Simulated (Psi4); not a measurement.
Coordinates of CrO₂Cl₂, SMILES [O]=[Cr](=[O])([Cl])[Cl], singlet (Å):

```xyz
5

O      0.3796     0.0476     1.5958
Cr     0.1089    -0.0415     0.0720
O      1.0473    -1.1122    -0.5414
Cl    -1.9084    -0.6165    -0.2476
Cl     0.5174     1.8389    -0.8218
```

Unscaled harmonic wavenumbers and double-harmonic intensities, B3LYP/6-31G(d), Psi4, at a geometry relaxed at this level, isolated molecule. Lorentzian lines of 8 cm⁻¹ full width. Close modes add up in the curve.

Predict the infrared spectrum.

The most intense lines lie at 1134.6 cm⁻¹ (140.0 km/mol), 515.9 cm⁻¹ (138.8 km/mol) and 1123.5 cm⁻¹ (103.0 km/mol). It has no imaginary mode, so it is a minimum.

| cm⁻¹ | km/mol |
| --- | --- |
| 151.5 | 0.2 |
| 240.0 | 1.5 |
| 259.0 | 0.0 |
| 295.8 | 0.2 |
| 381.7 | 6.3 |
| 496.9 | 17.2 |
| 515.9 | 138.8 |
| 1123.5 | 103.0 |
| 1134.6 | 140.0 |

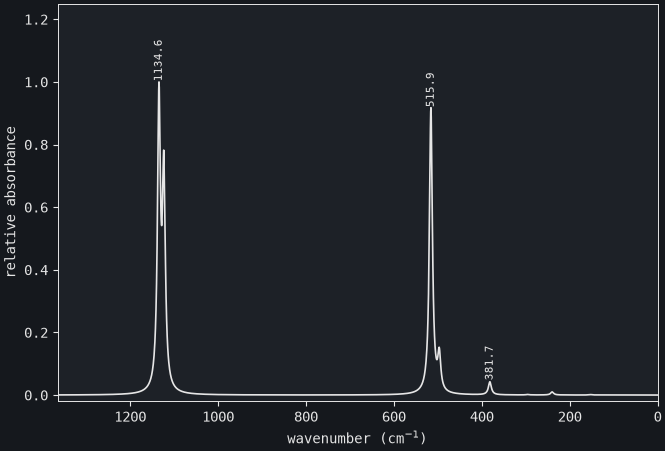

Note: double-zeta basis.

Cost: the Psi4 run behind this (5 atoms in its input) took 3.4 min of wall time on one thread of Intel Xeon Platinum 8581C (Emerald Rapids). The host was shared, so the time is rough.
